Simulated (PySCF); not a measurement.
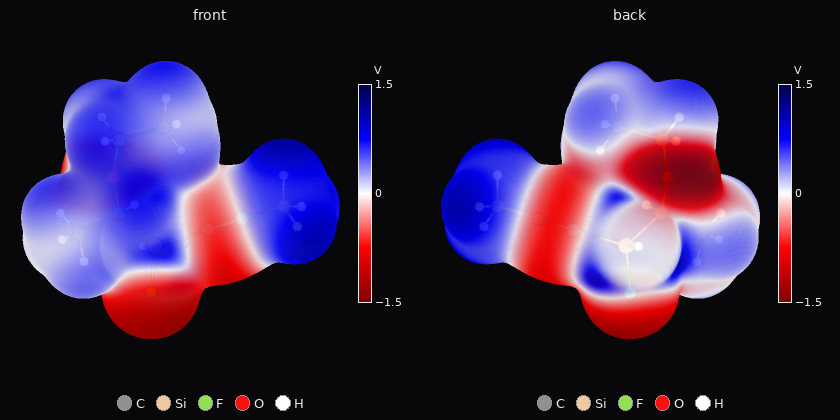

Figure 1: C$_{7}$H$_{13}$FOSi. The electrostatic potential painted on the density surface at 0.002 e/bohr³, seen from the front and from behind; red is negative and blue positive.

Geometry: GFN2-xTB.

The calculation used PBE0/pcSseg-1, SCF density, gas phase, non-relativistic in PySCF.

```xyz
23

C     3.7798    1.2571    0.2342
C     2.7448    0.2636    0.0707
C     1.8866   -0.5736   -0.0589
Si    0.5384   -1.8179   -0.2203
F     0.8228   -2.9755    0.8829
C    -1.1228   -0.9793    0.2180
C    -2.2049   -1.9418    0.7056
O    -1.5385   -0.3499   -1.0050
C    -1.9349    0.9941   -0.9034
C    -0.7500    1.9593   -0.8878
H     4.2527    1.1378    1.2088
H     4.5351    1.1380   -0.5421
H     3.3536    2.2580    0.1653
H     0.5027   -2.5007   -1.5016
H    -0.9774   -0.2102    0.9877
H    -2.4262   -2.6726   -0.0682
H    -1.8600   -2.4633    1.5952
H    -3.1231   -1.4059    0.9445
H    -2.5523    1.1838   -1.7874
H    -2.5558    1.1475   -0.0090
H    -0.1691    1.8422   -1.7991
H    -0.0981    1.7529   -0.0414
H    -1.1082    2.9833   -0.8195
```

> Which sites attract a positive test charge, and which a negative one?

A positive charge is drawn to the negative regions and a negative charge to the positive ones. The most negative region (about −1.5 V) lies over O8, the most positive (about +1.1 V) over Si4, H11, H12 and H13. O8 is a likely acceptor of a hydrogen bond.

Run time: the PBE0/pcSseg-1 NMR shielding run behind this (23 atoms in its input) took 2.3 min (wall time) on one thread of Arm Neoverse N1, with a peak memory of 1.1 GiB. The host was shared with other jobs.
